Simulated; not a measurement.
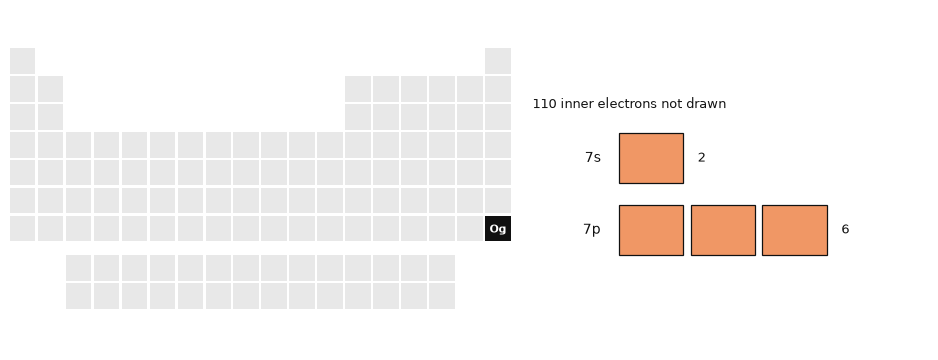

**Figure 1.** Left, the place of oganesson in the periodic table; right, the outer shells as the input fills them: a box for each of the 2l + 1 orbitals, shaded by the share of the shell that is filled, with the electron count at the right.

## Atomic calculation for Og

System: Og, configuration [Rn] 5f14 6d10 7s2 7p6.
Method: scalar-relativistic Kohn-Sham, SCAN, spin-unpolarised, spherical densities, finite nucleus (a radial solver).

**Input file**
```
Z 118
configuration [Rn] 5f14 6d10 7s2 7p6
relativity scalar-relativistic
functional scan,scan
spin unpolarised
nucleus finite rms 6.1352 fm
c 137.035999084
mesh_step 0.2
max_iterations 52
```

Energies in input and log are in hartree, lengths in bohr (the nuclear radius in fm).

Hardware: 1 thread of Arm Neoverse N1, 77 GiB of memory available, shared host.

Launched within a batch (the task file carries these settings):
```bash
python <driver script> task.json out
```

**Log**
```
Etot 1.4006277588890845e+67
Ekin -1.4006606487566949e+57
Encl -1.8181142266573893e+36
Eh 1.4006277590291507e+67
Exc -5.9637339782437446e+44
err 5.986172953041992e+49
it 4
```

**Outcome**

- outcome: not converged
- total energy: 14006277588890844861412620703238253969565308138013086932846075969536.0000 hartree
- kinetic energy: −1400660648756694852700894388231491401368950675547017445376.0000 hartree
- electron–nucleus energy: −1818114226657389320767572159607341056.0000 hartree
- Hartree energy: 14006277590291506874744450821818488897475704493521499170973864165376.0000 hartree
- exchange–correlation energy: −596373397824374455021710025344341981398040576.0000 hartree
- SCF iterations: 4

**What went wrong**

A numerical setting was moved from its usual value: mesh step h = 0.2. The run did not meet its convergence test in 4 iterations, so its last values are not results.

Time and hardware: the run behind this lasted 0.01 s of wall time on one thread of Arm Neoverse N1. The machine was shared, so the time is rough.
